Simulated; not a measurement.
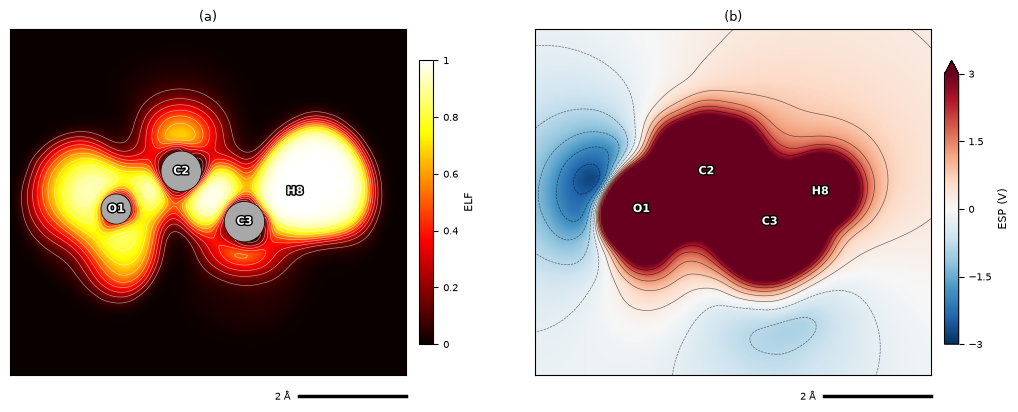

Figure. C$_{2}$H$_{6}$O$_{2}$. (a) ELF; (b) electrostatic potential on the plane of atoms O1, C2 and C3. Grey discs cover the atomic cores in the ELF map.

Geometry: PBE0-D4/def2-TZVP.

Level of theory: isolated molecule in a Gaussian basis; Hartree-Fock.

```xyz
10

O     1.5947    0.4775   -0.3586
C     0.4673    0.5675    0.4749
C    -0.4669   -0.6014    0.2630
O    -0.8610   -0.6911   -1.0964
H     1.2722    0.1892   -1.2200
H    -0.0788    1.5095    0.2991
H     0.8210    0.5836    1.5096
H    -1.3345   -0.5283    0.9314
H     0.0554   -1.5356    0.4812
H    -1.4694    0.0291   -1.2842
```

Q: Read the bonding off the picture.

A:
- Atoms in the plane: O, C and H.
- C–O (1.40 Å): the ELF peaks at about 0.90 between the atoms, as expected for a shared but strongly polarised pair.
- C–C (1.51 Å): the ELF peaks at about 1 between the atoms: localised, covalent bonding.
- C–H (1.10 Å): the ELF climbs to about 1 towards the hydrogen, as it does in any bond to H; an ordinary covalent bond to hydrogen.
- The ELF also peaks beside O1, away from the bonds: lone-pair regions.
- Outside the dense part of the molecule the potential is most negative (−2.7 V) near O1.

Run time: the run behind this (10 atoms in its input) needed 4.5 s of wall time on one thread of Arm Neoverse V1. The command was `dft run input.yaml --threads 1 --pin off --max-ram 2610MiB --events-out events.jsonl --progress --plain --runs-dir runs`. The host was shared, and the program was a development build.
